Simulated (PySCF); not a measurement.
**C4H8NO2Si (doublet): density, localisation and related maps**

```yaml
atoms:
  - { symbol: C, position_ang: [2.6274, -0.9056, 0.6231] }
  - { symbol: N, position_ang: [1.5890, -0.8418, 0.0007] }
  - { symbol: C, position_ang: [0.9735, 0.1899, -0.8404] }
  - { symbol: O, position_ang: [-0.0402, -0.3606, -1.5897] }
  - { symbol: C, position_ang: [-1.0556, -1.0390, -0.8367] }
  - { symbol: Si, position_ang: [-1.8646, 0.2471, 0.3175] }
  - { symbol: C, position_ang: [-0.2801, 1.0776, 0.9920] }
  - { symbol: O, position_ang: [0.6389, 1.3010, -0.0854] }
  - { symbol: H, position_ang: [3.4740, -0.2472, 0.7619] }
  - { symbol: H, position_ang: [1.7086, 0.5557, -1.5757] }
  - { symbol: H, position_ang: [-0.5904, -1.8672, -0.2891] }
  - { symbol: H, position_ang: [-1.7212, -1.4584, -1.5905] }
  - { symbol: H, position_ang: [-2.6093, -0.3885, 1.4035] }
  - { symbol: H, position_ang: [-2.6261, 1.2130, -0.4740] }
  - { symbol: H, position_ang: [-0.4428, 2.0696, 1.4138] }
  - { symbol: H, position_ang: [0.2114, 0.4634, 1.7576] }
```

Geometry: GFN2-xTB.

These are results of UKS B3LYP, pcH-1 on C H N O Si, non-relativistic, mean-field spin-orbit, GIAO in PySCF, not measurements.

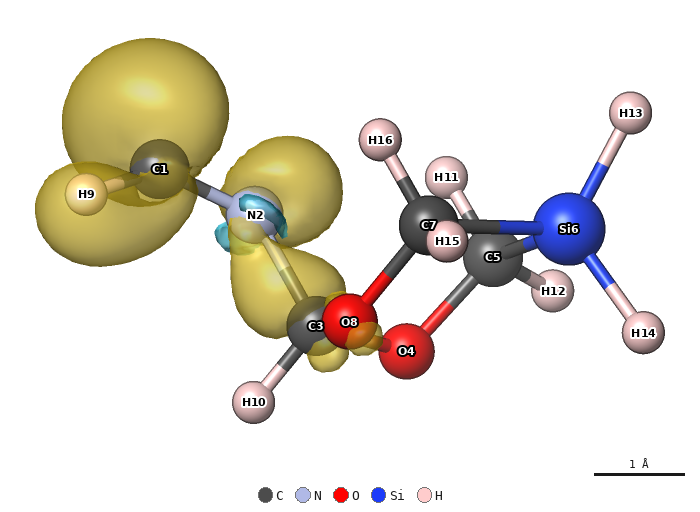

Figure 1. Isosurfaces of the spin density (α minus β) at +0.03 (yellow) and −0.03 e/Å³ (cyan), seen from one side.

Q: Which atoms carry the spin?

A: The unpaired spin (1 electron) lies mostly on C1 (about 0.6), N2 (about 0.2) and H9 (about 0.1), in electrons by Hirshfeld's partition.

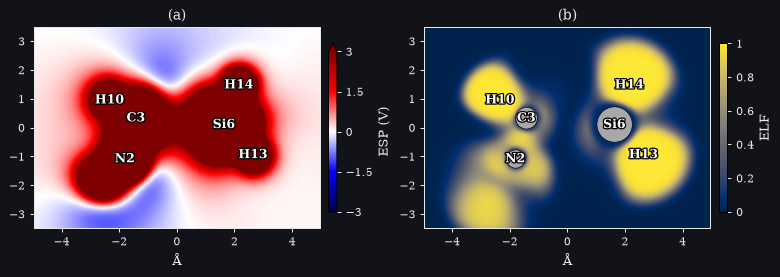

Figure 2. (a) electrostatic potential; (b) electron localisation function on the plane of atoms H13, Si6 and H14. Grey discs cover the atomic cores in the ELF map.

Q: Interpret the plot.

A:
- The section cuts through N, C, Si and H sites.
- C–H (1.10 Å): the ELF climbs to about 1 towards the hydrogen, as it does in any bond to H; an ordinary covalent bond to hydrogen.
- Si–H (1.46 Å): the ELF climbs to about 1 towards the hydrogen.
- The ELF also peaks beside C1 and N2, away from the bonds: non-bonding electrons, paired or unpaired.
- In this plane, outside the dense part of the molecule, the potential is most negative (−1.0 V) near C1, which lies off the plane.

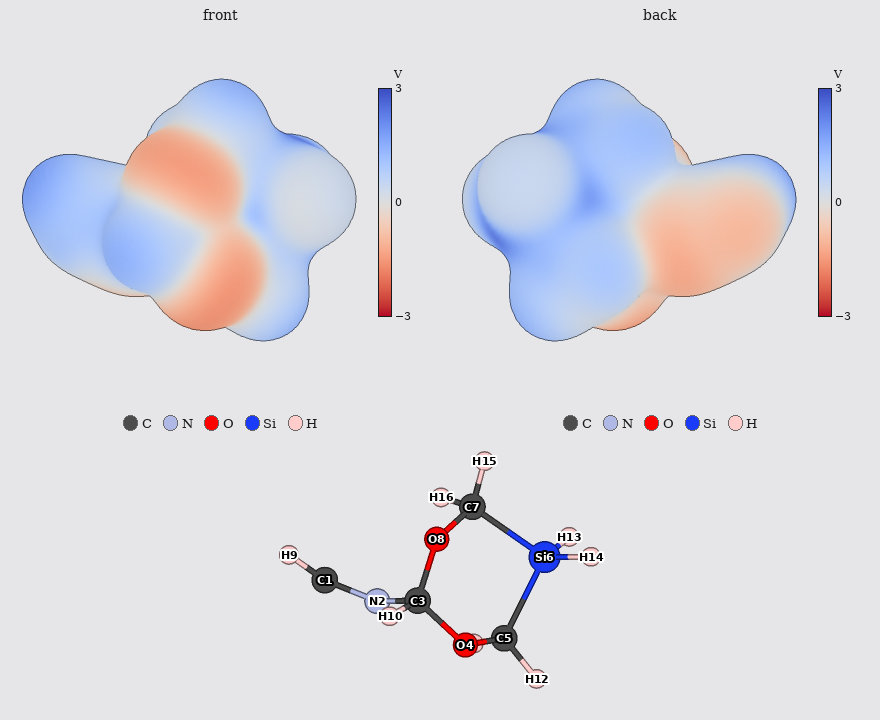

Figure 3. The molecular electrostatic potential painted on the density surface at 0.004 e/bohr³, seen from the front and from behind; red is negative and blue positive. The bare structure is drawn below in the same view.

Q: Describe the electrostatic potential map.

A: The most negative region (about −1.5 V) lies over O4, the most positive (about +2.1 V) over Si6. O4 is a likely acceptor of a hydrogen bond.

Timing: the PySCF run behind this (16 atoms in its input) took 55 s (wall time) on one thread of AMD EPYC 9R45, with a peak memory of 0.97 GiB. The host was shared with other jobs.
